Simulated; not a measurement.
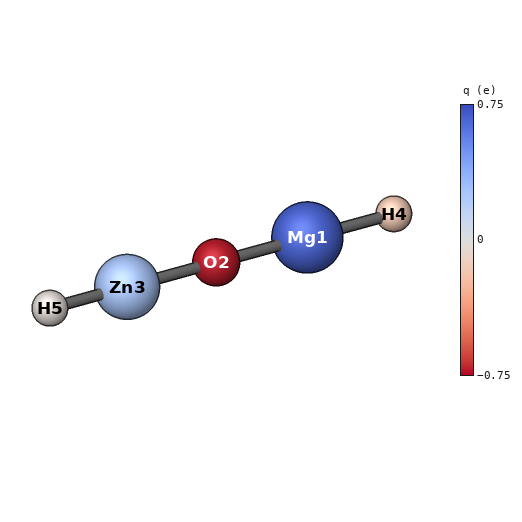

Atoms are coloured by their Mulliken charges. The computed structure is the end point of a PBE0-D4/def2-TZVP optimisation. No frequency run is at hand to confirm it as a minimum. Method: RKS PBE0-D4/def2-TZVP.

Give the Mulliken charges atom by atom.

```tsv
atom	value (e)
Mg1	0.65
O2	−0.71
Zn3	0.24
H4	−0.15
H5	−0.03
```

Mulliken values depend strongly on the basis set and can even reverse the polarity of a bond.

The PBE0-D4/def2-TZVP relaxation behind this (5 atoms in its input) took 23 s (wall time) on 2 threads of Arm Neoverse V2. The host was shared with other jobs. The program was a development build.
